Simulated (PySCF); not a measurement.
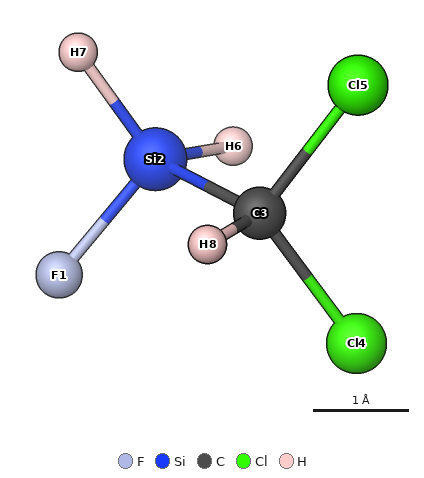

Fig. 1: The structure as given in the input (ball-and-stick view, seen at a tilt; atoms are numbered from 1 in the order of the input).

# Excited-state calculation of CH₃Cl₂FSi

- system: CH₃Cl₂FSi
- method: TDDFT (TPSSh)/cc-pVDZ, RKS (PySCF 2.14.0)

The geometry comes from this level: GFN2-xTB.

Input file (job.py)
```python
from pyscf import gto, dft, tdscf

mol = gto.Mole()
mol.atom = 'geometry.xyz'
mol.max_memory = 1860
mol.basis = 'cc-pvdz'
mol.charge = 0
mol.spin = 0
mol.verbose = 3
mol.build()

mf = dft.RKS(mol, xc='tpssh')
mf.grids.level = 4
mf.conv_tol = 0.0001
mf.kernel()

energy = mf.e_tot
print('Final energy', energy)

td = tdscf.TDDFT(mf)
td.nstates = 3
td.kernel()
td.analyze()
roots = td.e * 27.211386
osc = td.oscillator_strength()
print('state   eV      nm      f')
for i, (w, f) in enumerate(zip(roots, osc), 1):
    print('%3d %9.4f %8.1f %9.5f' % (i, w, 1239.842 / w, f))
```

File geometry.xyz
```
8

F     -1.708470     0.177990     1.202970
Si    -0.311020     0.714630     0.624950
C      0.351070    -0.711150    -0.481750
Cl    -0.705380    -0.914490    -1.900530
Cl     2.003430    -0.329500    -1.021560
H     -0.601290     1.869790    -0.198030
H      0.568190     0.876730     1.767690
H      0.403470    -1.684010     0.006250
```

Launch command:
```bash
OMP_NUM_THREADS=1 python job.py
```

Output
```
converged SCF energy = -1349.74847039983
Final energy -1349.7484703998323
Excitation energies (eV)
[6.38321298 6.66722886 7.02907809]

** Singlet excitation energies and oscillator strengths **
state   eV      nm      f
  1    6.3832    194.2   0.00640
  2    6.6672    186.0   0.00675
  3    7.0291    176.4   0.02977
```

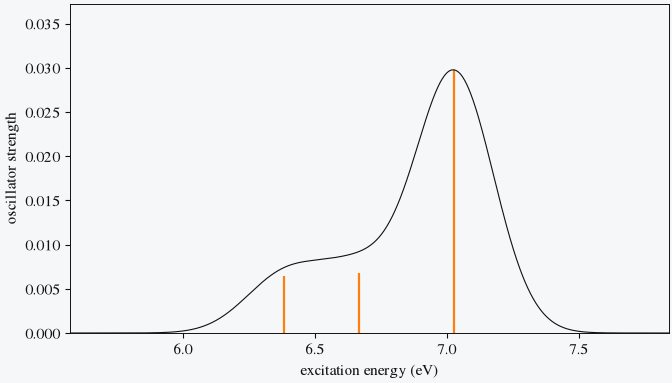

Fig. 2: Computed excitations as sticks (degenerate states added up, dark ones marked on the axis), with a Gaussian envelope of 0.35 eV full width at half maximum, scaled to the tallest. Of the 3 states the lowest lies at 6.38 eV (f = 0.006); the strongest line is at 7.03 eV, or 176 nm (f = 0.030).

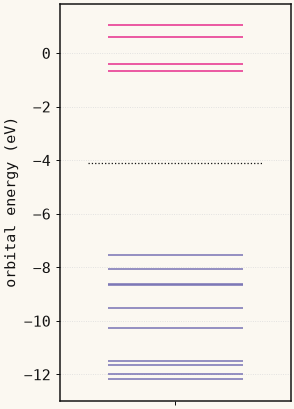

Fig. 3: Orbital energies near the frontier; the dotted line parts filled from empty levels, and levels within 0.02 eV of each other stand side by side. Highest filled −7.56 eV, lowest empty −0.65 eV, 6.91 eV apart.

Key numbers

```csv
quantity,value
outcome,converged
total energy,−1349.748470 hartree
basis functions,97
HOMO,−7.56 eV
LUMO,−0.65 eV
dipole moment,1.40 D
lowest excitation,6.38 eV
hardware,"1 thread of Arm Neoverse V2, 24 GiB of memory available, shared host"
wall time,14 min
peak memory,0.89 GiB
```
